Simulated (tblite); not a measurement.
**C3H10F2Si2: geometry relaxation**

C3H10F2Si2, computed with GFN2-xTB geometry optimisation, gas phase (tblite 0.8.0).

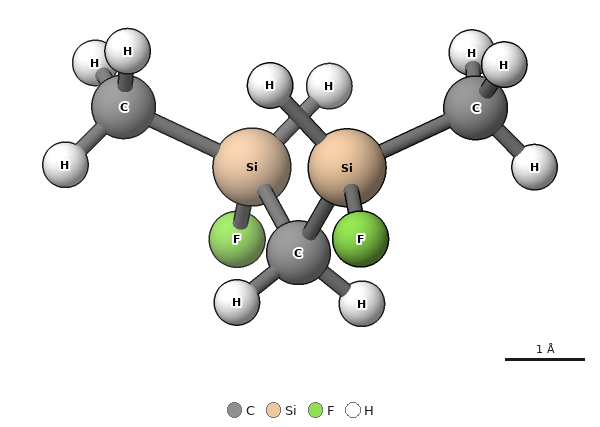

Figure 1. The starting structure (ball-and-stick view, seen at a tilt). Bond lengths as drawn: C–H 1.07 to 1.11 Å, C–Si 1.84 to 1.85 Å, F–Si 1.59 to 1.61 Å and H–Si 1.47 to 1.48 Å.

### The input
```
{"job": {"xc": "GFN2-xTB", "basis": "xTB", "kind": "relax"}, "charge": 0, "multiplicity": 1}
C     -2.178800    -0.153300     1.292300
Si    -1.429300     0.328400    -0.333200
F     -2.589900     0.324200    -1.415900
C     -0.136600    -0.846500    -0.926500
Si     1.386300    -0.552800     0.083900
C      2.311400     0.969500    -0.419200
F      2.365100    -1.799900    -0.170600
H     -1.455500    -0.103800     2.115000
H     -3.005900     0.520600     1.549200
H     -2.594500    -1.168400     1.259800
H     -0.891900     1.705600    -0.252500
H     -0.483000    -1.889900    -0.798300
H      0.062500    -0.702500    -1.973000
H      1.081500    -0.514600     1.525900
H      1.738200     1.887300    -0.212300
H      2.553300     0.957900    -1.472000
H      3.260100     1.050200     0.137500
```

The first line tells a small driver script what to run in tblite; the rest is the geometry in Å.

Machine: 1 CPU thread, shared host.

Run as:
```bash
OMP_NUM_THREADS=1 python <driver script> task.json out
```

### What the program printed
```
step      E/eV     max force
  0    -668.11861    1.279
  1    -668.20065    0.424
  2    -668.21491    0.271
  3    -668.22967    0.331
  4    -668.24588    0.358
  5    -668.25816    0.258
  6    -668.26764    0.255
  7    -668.27577    0.261
  8    -668.28288    0.230
  9    -668.28889    0.206
 10    -668.29315    0.136
 11    -668.29596    0.126
 12    -668.29807    0.114
 13    -668.29959    0.088
 14    -668.30094    0.091
 15    -668.30261    0.088
 16    -668.30493    0.138
 17    -668.30776    0.159
 18    -668.31011    0.111
 19    -668.31144    0.068
 20    -668.31236    0.072
 21    -668.31376    0.111
 22    -668.31586    0.157
 23    -668.31803    0.144
 24    -668.31928    0.076
 25    -668.31980    0.057
 26    -668.32013    0.049
 27    -668.32050    0.053
 28    -668.32081    0.047
 29    -668.32101    0.028
 30    -668.32101    0.028
 31    -668.32109    0.024
 32    -668.32143    0.028
 33    -668.32151    0.029
 34    -668.32174    0.033
 35    -668.32194    0.037
 36    -668.32231    0.052
 37    -668.32271    0.055
 38    -668.32305    0.035
 39    -668.32325    0.026
 40    -668.32339    0.026
 41    -668.32356    0.035
 42    -668.32376    0.037
 43    -668.32399    0.035
 44    -668.32418    0.034
 45    -668.32431    0.023
 46    -668.32440    0.019
 47    -668.32447    0.019
 48    -668.32454    0.020
 49    -668.32461    0.020
 50    -668.32468    0.021
 51    -668.32476    0.022
 52    -668.32484    0.024
 53    -668.32494    0.022
 54    -668.32503    0.021
 55    -668.32509    0.018
 56    -668.32514    0.019
 57    -668.32519    0.018
 58    -668.32525    0.020
 59    -668.32532    0.022
 60    -668.32540    0.025
 61    -668.32549    0.027
 62    -668.32557    0.023
 63    -668.32562    0.015
 64    -668.32566    0.012
 65    -668.32569    0.012
 66    -668.32572    0.016
 67    -668.32576    0.019
 68    -668.32580    0.020
 69    -668.32584    0.020
 70    -668.32588    0.016
 71    -668.32594    0.018
 72    -668.32599    0.017
 73    -668.32602    0.012
 74    -668.32604    0.013
 75    -668.32607    0.018
 76    -668.32611    0.023
 77    -668.32616    0.025
 78    -668.32622    0.022
 79    -668.32628    0.019
 80    -668.32634    0.030
 81    -668.32643    0.031
 82    -668.32651    0.023
 83    -668.32657    0.022
 84    -668.32663    0.022
 85    -668.32672    0.035
 86    -668.32688    0.049
 87    -668.32717    0.053
 88    -668.32751    0.042
 89    -668.32783    0.054
 90    -668.32822    0.056
 91    -668.32888    0.098
 92    -668.32971    0.135
 93    -668.33029    0.125
 94    -668.33145    0.095
 95    -668.33213    0.051
 96    -668.33254    0.066
 97    -668.33310    0.048
 98    -668.33364    0.066
 99    -668.33423    0.042
100    -668.33442    0.055
101    -668.33472    0.035
102    -668.33520    0.033
103    -668.33538    0.033
104    -668.33552    0.031
105    -668.33563    0.026
106    -668.33578    0.020
107    -668.33583    0.016
108    -668.33589    0.021
109    -668.33592    0.013
110    -668.33596    0.014
111    -668.33599    0.012
112    -668.33603    0.011
113    -668.33606    0.013
114    -668.33609    0.011
115    -668.33611    0.010
116    -668.33614    0.009
117    -668.33616    0.009
118    -668.33618    0.008
119    -668.33619    0.010
120    -668.33621    0.011
121    -668.33623    0.013
122    -668.33626    0.013
123    -668.33629    0.015
124    -668.33631    0.012
125    -668.33633    0.010
126    -668.33636    0.010
127    -668.33640    0.014
128    -668.33647    0.020
129    -668.33656    0.025
130    -668.33667    0.030
131    -668.33680    0.030
132    -668.33699    0.034
133    -668.33725    0.046
134    -668.33752    0.045
135    -668.33776    0.031
136    -668.33790    0.030
137    -668.33797    0.019
138    -668.33800    0.020
139    -668.33802    0.011
140    -668.33803    0.009
141    -668.33804    0.007
142    -668.33805    0.005
143    -668.33805    0.004
144    -668.33805    0.005
145    -668.33806    0.005
146    -668.33806    0.004
147    -668.33806    0.002
```

### Trajectory as extended XYZ (Å, eV, eV/Å), 12 frames, from step=0 to step=147
```
17
Properties=species:S:1:pos:R:3:forces:R:3 step=0 energy=-668.11861
C    -2.1788   -0.1533    1.2923   -0.5200  -0.2200   0.9760
Si   -1.4293    0.3284   -0.3332    0.3400   1.0950   0.2670
F    -2.5899    0.3242   -1.4159   -0.7830   0.1270  -0.7050
C    -0.1366   -0.8465   -0.9265   -0.2020  -1.1010  -0.0420
Si    1.3863   -0.5528    0.0839    0.0990  -0.2870   0.9050
C     2.3114    0.9695   -0.4192    0.5520   1.1080   0.3200
F     2.3651   -1.7999   -0.1706    0.3110  -0.3920   0.0470
H    -1.4555   -0.1038    2.1150   -0.2680  -0.0880  -0.2830
H    -3.0059    0.5206    1.5492    0.2290  -0.2190  -0.0410
H    -2.5945   -1.1684    1.2598    0.1550   0.2850   0.0830
H    -0.8919    1.7056   -0.2525   -0.2590  -0.2170  -0.1510
H    -0.4830   -1.8899   -0.7983    0.1940   0.4370  -0.1380
H     0.0625   -0.7025   -1.9730    0.0390  -0.0080  -0.4390
H     1.0815   -0.5146    1.5259    0.1620  -0.1680  -0.1950
H     1.7382    1.8873   -0.2123    0.2800  -0.4140  -0.1360
H     2.5533    0.9579   -1.4720    0.0670   0.0640  -0.1840
H     3.2601    1.0502    0.1375   -0.3970  -0.0030  -0.2830
17
Properties=species:S:1:pos:R:3:forces:R:3 step=13 energy=-668.29959
C    -2.2255   -0.1514    1.3154    0.0130   0.0140  -0.0440
Si   -1.4827    0.3630   -0.3462    0.0220  -0.0200  -0.0730
F    -2.6652    0.4040   -1.4552   -0.0160  -0.0710   0.0060
C    -0.1346   -0.8479   -0.9111   -0.0060   0.0480   0.0420
Si    1.4456   -0.5845    0.1049   -0.0280  -0.0560  -0.0180
C     2.3571    0.9869   -0.4206   -0.0170  -0.0310   0.0060
F     2.4339   -1.8523   -0.1044    0.0180  -0.0060  -0.0740
H    -1.4776   -0.1064    2.1001   -0.0080  -0.0260   0.0100
H    -3.0440    0.5001    1.6048   -0.0190   0.0120  -0.0200
H    -2.6119   -1.1661    1.2805   -0.0010  -0.0080   0.0130
H    -1.0131    1.7429   -0.3521   -0.0140   0.0590   0.0020
H    -0.4815   -1.8773   -0.8030    0.0420   0.0730   0.0210
H     0.0727   -0.7089   -1.9739   -0.0330   0.0220   0.0790
H     1.1861   -0.6354    1.5379    0.0210  -0.0040   0.0680
H     1.7552    1.8662   -0.2160    0.0110   0.0100  -0.0120
H     2.5822    0.9808   -1.4834    0.0070   0.0000  -0.0050
H     3.2964    1.0984    0.1123    0.0060  -0.0160   0.0010
17
Properties=species:S:1:pos:R:3:forces:R:3 step=26 energy=-668.32013
C    -2.2475   -0.1367    1.3039   -0.0020   0.0070  -0.0010
Si   -1.5112    0.3922   -0.3545   -0.0050   0.0170   0.0310
F    -2.6907    0.2971   -1.4640    0.0160  -0.0140  -0.0020
C    -0.1270   -0.7964   -0.8568    0.0070  -0.0130  -0.0110
Si    1.4770   -0.5996    0.1285    0.0150   0.0240   0.0220
C     2.3797    0.9713   -0.4095   -0.0070  -0.0020  -0.0030
F     2.4420   -1.8583   -0.2128   -0.0200   0.0030  -0.0140
H    -1.5034   -0.1039    2.0936   -0.0210  -0.0020  -0.0050
H    -3.0726    0.5052    1.5983    0.0010  -0.0200  -0.0060
H    -2.6244   -1.1551    1.2459   -0.0160   0.0270   0.0380
H    -1.1269    1.7989   -0.4060   -0.0070  -0.0030  -0.0120
H    -0.4842   -1.8202   -0.7517   -0.0030  -0.0350  -0.0020
H     0.0898   -0.6619   -1.9160   -0.0040   0.0010  -0.0350
H     1.2990   -0.7086    1.5727    0.0020  -0.0120  -0.0060
H     1.7785    1.8542   -0.2173    0.0230   0.0020   0.0100
H     2.5897    0.9435   -1.4759    0.0370   0.0240   0.0170
H     3.3252    1.0903    0.1117   -0.0160  -0.0020  -0.0220
17
Properties=species:S:1:pos:R:3:forces:R:3 step=40 energy=-668.32339
C    -2.2605   -0.1316    1.3134   -0.0100   0.0060   0.0100
Si   -1.5169    0.3751   -0.3491    0.0010   0.0150   0.0030
F    -2.6851    0.2692   -1.4694   -0.0160  -0.0160   0.0080
C    -0.1272   -0.8021   -0.8622   -0.0020   0.0030   0.0020
Si    1.4817   -0.5932    0.1120   -0.0090  -0.0100   0.0110
C     2.3935    0.9790   -0.4070    0.0120   0.0020   0.0090
F     2.4326   -1.8592   -0.2411    0.0140   0.0090  -0.0160
H    -1.5222   -0.0898    2.1074    0.0070   0.0160  -0.0020
H    -3.0828    0.5204    1.5913   -0.0130   0.0100   0.0060
H    -2.6477   -1.1464    1.2814   -0.0030  -0.0030  -0.0180
H    -1.1387    1.7840   -0.4160   -0.0080  -0.0140   0.0070
H    -0.4684   -1.8320   -0.7527   -0.0050   0.0050  -0.0220
H     0.0727   -0.6591   -1.9245    0.0070  -0.0250   0.0010
H     1.3056   -0.7198    1.5561    0.0090   0.0080  -0.0140
H     1.8024    1.8659   -0.2041   -0.0050  -0.0010   0.0100
H     2.6198    0.9718   -1.4698   -0.0010  -0.0110  -0.0040
H     3.3345    1.0800    0.1243    0.0220   0.0060   0.0090
17
Properties=species:S:1:pos:R:3:forces:R:3 step=53 energy=-668.32494
C    -2.2728   -0.1209    1.3188    0.0080   0.0050  -0.0080
Si   -1.5246    0.3642   -0.3495   -0.0110  -0.0110   0.0150
F    -2.7036    0.2327   -1.4569    0.0160   0.0020   0.0080
C    -0.1275   -0.8058   -0.8661   -0.0130   0.0120   0.0040
Si    1.4874   -0.5943    0.0998    0.0050   0.0120  -0.0160
C     2.4078    0.9809   -0.3976   -0.0040   0.0030   0.0000
F     2.4468   -1.8467   -0.2785   -0.0040  -0.0010   0.0020
H    -1.5365   -0.0684    2.1145   -0.0080   0.0030  -0.0070
H    -3.0951    0.5378    1.5839    0.0090  -0.0160   0.0000
H    -2.6618   -1.1360    1.2963    0.0040   0.0190  -0.0010
H    -1.1527    1.7741   -0.4218   -0.0100  -0.0060  -0.0160
H    -0.4656   -1.8372   -0.7589    0.0030   0.0060  -0.0020
H     0.0684   -0.6646   -1.9297    0.0030  -0.0040   0.0060
H     1.3170   -0.7268    1.5428    0.0050  -0.0170   0.0070
H     1.8207    1.8686   -0.1858    0.0010  -0.0030   0.0090
H     2.6369    0.9850   -1.4602    0.0020  -0.0070   0.0110
H     3.3481    1.0695    0.1390   -0.0060   0.0020  -0.0110
17
Properties=species:S:1:pos:R:3:forces:R:3 step=66 energy=-668.32572
C    -2.2747   -0.1107    1.3213    0.0020   0.0010  -0.0010
Si   -1.5310    0.3635   -0.3509    0.0110  -0.0010  -0.0120
F    -2.7118    0.2061   -1.4527    0.0000  -0.0040  -0.0040
C    -0.1278   -0.8016   -0.8623    0.0090   0.0000   0.0060
Si    1.4928   -0.5972    0.0975   -0.0060  -0.0060   0.0040
C     2.4118    0.9825   -0.3881   -0.0040  -0.0030   0.0020
F     2.4517   -1.8428   -0.3058   -0.0060   0.0010  -0.0030
H    -1.5421   -0.0510    2.1192    0.0110   0.0070  -0.0030
H    -3.1014    0.5438    1.5812   -0.0020   0.0040   0.0000
H    -2.6593   -1.1269    1.3023    0.0000  -0.0050   0.0040
H    -1.1760    1.7757   -0.4543    0.0000  -0.0050   0.0040
H    -0.4639   -1.8339   -0.7554   -0.0010   0.0090  -0.0010
H     0.0681   -0.6614   -1.9263   -0.0020   0.0000   0.0090
H     1.3356   -0.7615    1.5398    0.0000   0.0040  -0.0120
H     1.8286    1.8704   -0.1683   -0.0090  -0.0030   0.0070
H     2.6375    0.9912   -1.4511   -0.0020   0.0030  -0.0030
H     3.3549    1.0659    0.1439    0.0000  -0.0020   0.0030
17
Properties=species:S:1:pos:R:3:forces:R:3 step=80 energy=-668.32634
C    -2.2663   -0.0958    1.3213    0.0050   0.0040  -0.0020
Si   -1.5350    0.3608   -0.3618   -0.0100  -0.0010   0.0070
F    -2.7125    0.1727   -1.4620   -0.0100   0.0050   0.0020
C    -0.1281   -0.8019   -0.8630    0.0050  -0.0040   0.0020
Si    1.4929   -0.6077    0.0946    0.0270   0.0120  -0.0040
C     2.4056    0.9813   -0.3717   -0.0010   0.0150  -0.0010
F     2.4464   -1.8464   -0.3395    0.0100  -0.0100   0.0020
H    -1.5272   -0.0135    2.1116   -0.0060   0.0010  -0.0030
H    -3.0978    0.5553    1.5757    0.0070  -0.0100   0.0000
H    -2.6398   -1.1168    1.3231    0.0060   0.0130   0.0020
H    -1.1985    1.7760   -0.4792    0.0080  -0.0020  -0.0060
H    -0.4670   -1.8329   -0.7562   -0.0070  -0.0100  -0.0060
H     0.0717   -0.6631   -1.9262   -0.0030  -0.0020  -0.0060
H     1.3536   -0.7908    1.5356   -0.0140  -0.0030   0.0000
H     1.8190    1.8615   -0.1303   -0.0020   0.0070   0.0080
H     2.6231    1.0135   -1.4362   -0.0070  -0.0090   0.0030
H     3.3527    1.0600    0.1543   -0.0090  -0.0060   0.0020
17
Properties=species:S:1:pos:R:3:forces:R:3 step=93 energy=-668.33029
C    -2.1655   -0.0143    1.3161   -0.0150   0.0160  -0.0050
Si   -1.5174    0.3448   -0.4248   -0.0770   0.0570   0.0810
F    -2.7592    0.1121   -1.4405   -0.0150  -0.0240  -0.0470
C    -0.1347   -0.8488   -0.9121    0.0170   0.0040   0.0080
Si    1.4681   -0.6676    0.0751    0.0790   0.0490   0.0610
C     2.3175    0.9861   -0.2768    0.0120  -0.0020   0.0200
F     2.4878   -1.8345   -0.4041   -0.0150  -0.0140  -0.0220
H    -1.4083    0.1905    2.0652   -0.0050   0.0150   0.0290
H    -3.0391    0.5907    1.5482    0.0630  -0.0190  -0.0230
H    -2.4563   -1.0562    1.4215   -0.0010   0.0010  -0.0090
H    -1.1832    1.7490   -0.6419    0.0110  -0.0090   0.0010
H    -0.4946   -1.8709   -0.8085   -0.0230  -0.0620   0.0020
H     0.0840   -0.7156   -1.9699    0.0100   0.0030  -0.0730
H     1.3067   -0.9449    1.4996   -0.0010   0.0020  -0.0160
H     1.7256    1.8191    0.0881    0.0080   0.0030   0.0090
H     2.4670    1.1335   -1.3429    0.0010  -0.0060  -0.0080
H     3.2945    1.0390    0.1976   -0.0490  -0.0140  -0.0070
17
Properties=species:S:1:pos:R:3:forces:R:3 step=106 energy=-668.33578
C    -2.0373    0.1297    1.3088    0.0060  -0.0140  -0.0130
Si   -1.5230    0.3083   -0.5025   -0.0070  -0.0050  -0.0150
F    -2.8153   -0.0756   -1.4064    0.0080   0.0080   0.0110
C    -0.1427   -0.9010   -0.9691   -0.0090   0.0010  -0.0010
Si    1.4538   -0.7410    0.0355    0.0050  -0.0070  -0.0100
C     2.2121    0.9849   -0.1153    0.0000   0.0000  -0.0100
F     2.5196   -1.7889   -0.5960    0.0020   0.0040   0.0050
H    -1.2792    0.5206    1.9800   -0.0070   0.0020  -0.0100
H    -2.9631    0.6631    1.5044    0.0140   0.0000   0.0060
H    -2.1992   -0.9130    1.5697   -0.0080   0.0100   0.0050
H    -1.2419    1.6859   -0.8919   -0.0050   0.0070   0.0010
H    -0.5212   -1.9191   -0.8697    0.0140  -0.0050   0.0030
H     0.0933   -0.7761   -2.0266   -0.0120   0.0070   0.0040
H     1.3182   -1.1952    1.4149    0.0050  -0.0030   0.0120
H     1.6336    1.7235    0.4306    0.0030  -0.0090  -0.0120
H     2.2603    1.3052   -1.1530   -0.0040   0.0030   0.0150
H     3.2249    1.0008    0.2767   -0.0050   0.0000   0.0080
17
Properties=species:S:1:pos:R:3:forces:R:3 step=120 energy=-668.33621
C    -2.0090    0.1569    1.3023    0.0040   0.0000   0.0080
Si   -1.5252    0.3002   -0.5195    0.0060  -0.0010  -0.0030
F    -2.8302   -0.1030   -1.3950   -0.0010  -0.0040  -0.0010
C    -0.1447   -0.9116   -0.9798    0.0000  -0.0020  -0.0020
Si    1.4517   -0.7568    0.0270   -0.0050   0.0020   0.0000
C     2.1877    0.9813   -0.0837    0.0000   0.0020   0.0010
F     2.5313   -1.7767   -0.6261    0.0000   0.0000  -0.0030
H    -1.2478    0.5793    1.9499    0.0070   0.0050   0.0010
H    -2.9395    0.6812    1.4988   -0.0010   0.0020   0.0060
H    -2.1489   -0.8796    1.5965   -0.0100  -0.0040  -0.0040
H    -1.2591    1.6723   -0.9382    0.0010   0.0020  -0.0020
H    -0.5215   -1.9303   -0.8805   -0.0030   0.0010  -0.0040
H     0.0911   -0.7853   -2.0372    0.0020  -0.0050   0.0010
H     1.3263   -1.2430    1.3972   -0.0010   0.0000  -0.0020
H     1.6073    1.6957    0.4909   -0.0020  -0.0010  -0.0040
H     2.2192    1.3350   -1.1109    0.0040  -0.0040   0.0070
H     3.2042    0.9965    0.2985   -0.0010   0.0070   0.0010
17
Properties=species:S:1:pos:R:3:forces:R:3 step=133 energy=-668.33725
C    -1.9776    0.1861    1.3019    0.0100   0.0020   0.0030
Si   -1.5269    0.2868   -0.5326   -0.0050  -0.0160   0.0040
F    -2.8477   -0.1506   -1.3678    0.0090   0.0020  -0.0050
C    -0.1451   -0.9269   -0.9942   -0.0360   0.0290  -0.0010
Si    1.4526   -0.7692    0.0120   -0.0170   0.0120  -0.0410
C     2.1609    0.9835   -0.0505    0.0030   0.0080  -0.0020
F     2.5479   -1.7504   -0.6726    0.0070  -0.0070  -0.0010
H    -1.1794    0.5765    1.9241    0.0130   0.0110   0.0180
H    -2.8758    0.7574    1.5190    0.0120   0.0010  -0.0180
H    -2.1617   -0.8385    1.6136   -0.0010  -0.0060  -0.0200
H    -1.2816    1.6515   -0.9908    0.0000  -0.0220   0.0070
H    -0.5257   -1.9449   -0.8957    0.0200   0.0190   0.0010
H     0.0883   -0.8001   -2.0525    0.0030  -0.0070   0.0190
H     1.3338   -1.2958    1.3662    0.0040  -0.0070   0.0270
H     1.5352    1.6822    0.4958    0.0000   0.0020  -0.0020
H     2.2406    1.3458   -1.0727   -0.0010  -0.0190   0.0230
H     3.1552    1.0184    0.3866   -0.0200  -0.0030  -0.0110
17
Properties=species:S:1:pos:R:3:forces:R:3 step=147 energy=-668.33806
C    -1.9397    0.2062    1.2996    0.0000   0.0000   0.0010
Si   -1.5256    0.2803   -0.5439   -0.0020   0.0010   0.0000
F    -2.8574   -0.1726   -1.3520   -0.0010   0.0000   0.0000
C    -0.1484   -0.9353   -1.0052   -0.0010   0.0010   0.0010
Si    1.4459   -0.7795    0.0052    0.0000  -0.0020   0.0010
C     2.1272    0.9841   -0.0253   -0.0010  -0.0010   0.0010
F     2.5559   -1.7334   -0.6947    0.0000  -0.0010  -0.0010
H    -1.1163    0.5676    1.9070    0.0010  -0.0010  -0.0010
H    -2.8115    0.8117    1.5291   -0.0010   0.0000  -0.0010
H    -2.1578   -0.8109    1.6141    0.0000   0.0000   0.0010
H    -1.2904    1.6371   -1.0270    0.0010  -0.0010   0.0000
H    -0.5283   -1.9527   -0.9061    0.0020   0.0000  -0.0010
H     0.0894   -0.8110   -2.0623    0.0000  -0.0010   0.0010
H     1.3363   -1.3321    1.3514    0.0000   0.0010   0.0000
H     1.4688    1.6731    0.4936    0.0010   0.0010  -0.0010
H     2.2427    1.3445   -1.0440    0.0000   0.0010   0.0010
H     3.1021    1.0349    0.4506    0.0000   0.0010  -0.0010
```

### Results in brief

```csv
quantity,value
outcome,converged
total energy,−668.3381 eV
wall time,1.1 s
peak memory,0.2 GiB
```

Hardware used: one thread of Arm Neoverse V1. The machine was shared with other jobs.
